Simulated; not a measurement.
System: atomic roentgenium (Rg), configuration [Rn] 5f14 6d9 7s1 7p1. Computed with the in-house radial solver: scalar-relativistic Kohn-Sham, SCAN, spin-unpolarised, spherical densities, finite nucleus.

```
Z 111
configuration [Rn] 5f14 6d9 7s1 7p1
relativity scalar-relativistic
functional scan,scan
spin unpolarised
nucleus finite rms 6.0522 fm
c 137.035999084
```

Wanted: the number of electrons inside radius r (solid) and the radial density 4πr²ρ (dashed).

The count levels off at 111 electrons. Half of them lie within 0.321 bohr, 90 % within 1.34 bohr and 99 % within 3.35 bohr. The radial density has minima at 0.0125, 0.0561, 0.156 and 0.411 bohr, where the count stands at 1.8, 10.5, 30.2 and 62.7; these part the shells that the density resolves.

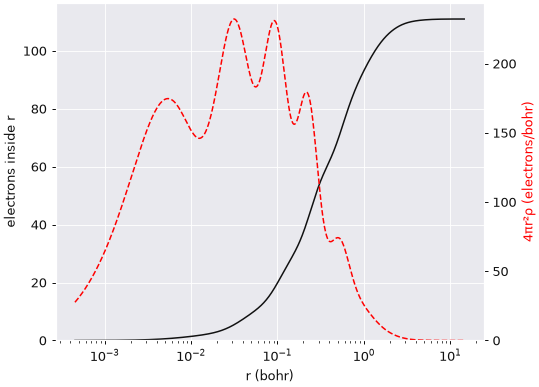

Timing: the run behind this took 0.2 s of wall time on one thread (processor not recorded).
